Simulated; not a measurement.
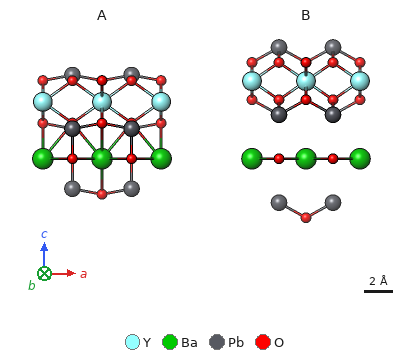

Two geometries of solid BaYPb$_{2}$O$_{5}$ (a generated structure, set up in Pmmm), drawn at one scale. One is the start of a relaxation, the other its converged end. The picture is a ball-and-stick view of the atoms within 5.8 Å of the atom that moves most (axes of the cell of the calculation), seen along the b axis.

All numbers below come from DFT, PAW plane waves, r2SCAN. Set-up: plane-wave cutoff 500 eV; k-point mesh 6 × 6 × 3; occupations fermi dirac; smearing width 0.1 eV; no spin polarisation; cell and atoms relaxed; at most 80 steps.

Question: Which of the two is the end point?

Answer: Structure B is the relaxed one. The start is a swapped structure. The largest moves relative to the cell, 0.75 Å, are those of O atoms. Largest moves by element: O 0.75 Å, Pb 0.21 Å. Y and Ba stay in place. The drawn cell changes as follows: a 4.277 → 3.906 Å (−8.7 %), b 4.255 → 3.906 Å (−8.2 %), c 8.226 → 11.229 Å (+36.5 %); the volume changes by +14.4 %. Some distances before and after: Ba–O 3.338 → 4.691 Å, O–Pb 2.172 → 3.179 Å, O–Y 2.631 → 2.373 Å, Ba–O 3.017 → 2.762 Å. Bonds break: Ba–O (3.34 → 4.69 Å), Ba–O (3.35 → 4.69 Å), O–Pb (2.17 → 3.18 Å). Among the angles between lasting bonds that change: O–Pb–O 158.8° → 121.8°, Pb–O–Pb 158.8° → 121.8°, O–Pb–O 158.2° → 121.8°. The space group (tolerance 0.01 Å) goes from Pmmm (No. 47) to P4/mmm (No. 123). After 13 accepted moves (16 points after the start) the energy has fallen by 267 meV per atom. The largest force component goes from 1.3 to 0.0018 eV/Å. The pressure goes from 8.55 to −0.01 GPa. The line search rejected the trial step at point 8 of the run. At 2 points the geometry stayed and the basis and grid were re-selected for the new cell (energy shift of 13.7 meV per atom at most each time).

Limits of the set-up: an odd number of electrons was run without spin polarisation, which fails if the electron would localise.

The run behind this (9 atoms in its input) took 22 min of wall time on 2 threads (processor not recorded). Command: `dft run input.yaml --threads 2 --pin off --max-ram 2560MiB --backend cpu --events-out ev --progress --plain --runs-dir out`. The program was a development build.
